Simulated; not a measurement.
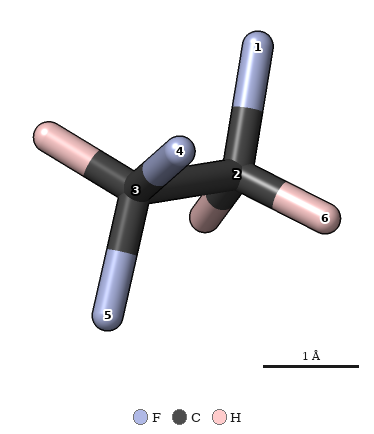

The input geometry (stick view, seen at a tilt; atoms are numbered from 1 in the order of the input). Bond lengths as drawn: C–C 1.51 Å, C–F 1.35 to 1.37 Å and C–H 1.09 Å.

Single-point calculation, with input and output: C2H3F3

The run: single-point calculation of C2H3F3, multiplicity 3. Method and program: CCSD/def2-SVP, UHF.

The geometry is that of the parent species in another charge or spin state. The geometry comes from this level: PBE0-D4/def2-TZVP.

## Input
```yaml
crystal:
  periodic: [false, false, false]
  atoms:
    - {symbol: F, position_ang: [-1.142800, -0.681000, 1.163100]}
    - {symbol: C, position_ang: [-0.188200, 0.195100, 0.711800]}
    - {symbol: C, position_ang: [0.172900, -0.152400, -0.711300]}
    - {symbol: F, position_ang: [0.824200, -1.335800, -0.756500]}
    - {symbol: F, position_ang: [1.011700, 0.803600, -1.182200]}
    - {symbol: H, position_ang: [0.701700, 0.118900, 1.342500]}
    - {symbol: H, position_ang: [-0.588500, 1.211500, 0.747300]}
    - {symbol: H, position_ang: [-0.698800, -0.217000, -1.370500]}
basis:
  gaussian:
    orbitals: def2-SVP
scf:
  omitted_lower_state_checks: [cluster_reference, increment]
correlation:
  method: ccsd
  frozen_orbitals: {C: 1, F: 1, H: 0}
magnetization:
  spin_polarized: true
  initial_magnetization: 2
accuracy: high
```

Launch command:
```bash
dft run molecule.yaml --threads 1 --pin off --max-ram 3480MiB --events-out events.jsonl --progress --plain --runs-dir runs
```

## What the program printed
```
Functional definition: HF
  name "HF"
  exchange = exact_x
  correlation = 0
these checks for a lower state are left out or cut short: cluster_reference, increment
1972 factors; integrals over basis functions are off by at most 3.4e-9 eV
mean field evaluation 1: about -10203.0119 eV, gradient 2.6e1 eV
mean field evaluation 2: about -10203.1603 eV, gradient 2.6e1 eV
mean field evaluation 4: about -10206.3151 eV, gradient 3.2e0 eV
mean field evaluation 8: about -10206.5204 eV, gradient 6.5e-1 eV
mean field evaluation 16: about -10206.5501 eV, gradient 1.7e-1 eV
mean field evaluation 32: about -10206.9649 eV, gradient 1.8e-1 eV
mean field evaluation 64: about -10206.8395 eV, gradient 6.9e0 eV
mean field evaluation 96: about -10207.0731 eV, gradient 1.6e-1 eV
mean field evaluation 128: about -10206.5605 eV, gradient 4.4e-1 eV
mean field evaluation 160: about -10206.6780 eV, gradient 2.4e0 eV
mean field evaluation 192: about -10206.5841 eV, gradient 3.7e-1 eV
mean field evaluation 224: about -10206.9572 eV, gradient 9.6e-2 eV
mean field -10207.07320942 eV, -375.1030218436 hartree, gradient 5.6e-8 eV, S^2 2.010921; 9 other end points of the search recorded, 0 dependent functions left out
5 core orbitals not correlated: weight in the atoms' cores, before any rotation towards them, 1.000 or more for the frozen orbitals, at most 0.000 for the correlated occupied ones
reference -10207.07320942 eV, -375.1030218436 hartree; 17, 15 occupied and 63, 65 virtual orbitals, 1972 factors
second order -21.77041143 eV of doubles, -0.00000000 eV of singles
cycle   1  -22.13696828 eV  change   -3.7e-1 eV  update   1.2e-1
cycle   2  -22.70257832 eV  change   -5.7e-1 eV  update   4.5e-2
cycle   3  -22.90645847 eV  change   -2.0e-1 eV  update   4.0e-2
cycle   4  -22.97811282 eV  change   -7.2e-2 eV  update   2.7e-2
cycle   5  -23.00141431 eV  change   -2.3e-2 eV  update   1.4e-2
cycle   6  -23.01084649 eV  change   -9.4e-3 eV  update   6.9e-3
cycle   7  -23.01726638 eV  change   -6.4e-3 eV  update   5.1e-3
cycle   8  -23.02088576 eV  change   -3.6e-3 eV  update   4.0e-3
cycle   9  -23.02366367 eV  change   -2.8e-3 eV  update   2.7e-3
cycle  10  -23.02415809 eV  change   -4.9e-4 eV  update   1.7e-3
cycle  11  -23.02396560 eV  change    1.9e-4 eV  update   1.1e-3
cycle  12  -23.02550862 eV  change   -1.5e-3 eV  update   6.8e-4
cycle  13  -23.02560454 eV  change   -9.6e-5 eV  update   4.5e-4
cycle  14  -23.02565347 eV  change   -4.9e-5 eV  update   3.6e-4
cycle  15  -23.02554547 eV  change    1.1e-4 eV  update   3.3e-4
cycle  16  -23.02550269 eV  change    4.3e-5 eV  update   3.2e-4
cycle  17  -23.02556377 eV  change   -6.1e-5 eV  update   3.1e-4
cycle  18  -23.02552029 eV  change    4.3e-5 eV  update   3.1e-4
cycle  19  -23.02561667 eV  change   -9.6e-5 eV  update   3.1e-4
cycle  20  -23.02522671 eV  change    3.9e-4 eV  update   3.2e-4
cycle  21  -23.02520516 eV  change    2.2e-5 eV  update   3.1e-4
cycle  22  -23.02517206 eV  change    3.3e-5 eV  update   3.1e-4
cycle  23  -23.02519163 eV  change   -2.0e-5 eV  update   3.1e-4
cycle  24  -23.02520792 eV  change   -1.6e-5 eV  update   3.1e-4
cycle  25  -23.02514162 eV  change    6.6e-5 eV  update   3.1e-4
cycle  26  -23.02553767 eV  change   -4.0e-4 eV  update   2.9e-4
cycle  27  -23.02538804 eV  change    1.5e-4 eV  update   2.2e-4
cycle  28  -23.02534279 eV  change    4.5e-5 eV  update   1.6e-4
cycle  29  -23.02530128 eV  change    4.2e-5 eV  update   9.3e-5
cycle  30  -23.02527979 eV  change    2.1e-5 eV  update   6.6e-5
cycle  31  -23.02533244 eV  change   -5.3e-5 eV  update   4.5e-5
cycle  32  -23.02530860 eV  change    2.4e-5 eV  update   2.3e-5
cycle  33  -23.02528601 eV  change    2.3e-5 eV  update   1.2e-5
cycle  34  -23.02527443 eV  change    1.2e-5 eV  update   6.7e-6
cycle  35  -23.02527339 eV  change    1.0e-6 eV  update   3.8e-6
cycle  36  -23.02527599 eV  change   -2.6e-6 eV  update   2.2e-6
cycle  37  -23.02527791 eV  change   -1.9e-6 eV  update   1.4e-6
cycle  38  -23.02527853 eV  change   -6.2e-7 eV  update   1.1e-6
cycle  39  -23.02527907 eV  change   -5.3e-7 eV  update   9.6e-7
cycle  40  -23.02527894 eV  change    1.3e-7 eV  update   7.5e-7
cycle  41  -23.02527894 eV  change    2.0e-9 eV  update   6.2e-7
cycle  42  -23.02527925 eV  change   -3.1e-7 eV  update   4.4e-7
cycle  43  -23.02527927 eV  change   -2.8e-8 eV  update   3.5e-7
cycle  44  -23.02527918 eV  change    9.0e-8 eV  update   2.3e-7
cycle  45  -23.02527901 eV  change    1.8e-7 eV  update   2.1e-7
cycle  46  -23.02527884 eV  change    1.7e-7 eV  update   1.8e-7
cycle  47  -23.02527877 eV  change    7.2e-8 eV  update   1.4e-7
cycle  48  -23.02527885 eV  change   -8.2e-8 eV  update   1.0e-7
cycle  49  -23.02527883 eV  change    2.2e-8 eV  update   7.0e-8
cycle  50  -23.02527883 eV  change   -5.3e-9 eV  update   5.5e-8
cycle  51  -23.02527881 eV  change    2.5e-8 eV  update   3.5e-8
cycle  52  -23.02527880 eV  change    2.7e-9 eV  update   2.2e-8
cycle  53  -23.02527882 eV  change   -1.2e-8 eV  update   1.2e-8
cycle  54  -23.02527882 eV  change   -2.7e-9 eV  update   8.4e-9
cycle  55  -23.02527882 eV  change   -1.4e-9 eV  update   4.1e-9
cycle  56  -23.02527882 eV  change   6.8e-10 eV  update   2.2e-9
Total energy: -10230.09848824 eV, -375.9491852331 hartree
Checks for a lower state left out: cluster_reference, increment
```

## Key numbers

| quantity | value |
| --- | --- |
| outcome | converged |
| total energy | −375.949185 hartree |
| SCF energy | −375.103022 hartree |
| MP2 energy | −375.903070 hartree |
| CCSD energy | −375.949185 hartree |
| correlation energy | −0.846163 hartree |
| basis functions | 85 |
| T1 diagnostic | 0.041 |
| ⟨S²⟩ | 2.011 |
| SCF solution under orbital rotations | stable |
| hardware | 1 thread of Arm Neoverse V1, 24 GiB of memory available, shared host |
| wall time | 4.3 min |
| peak memory | 1.1 GiB |
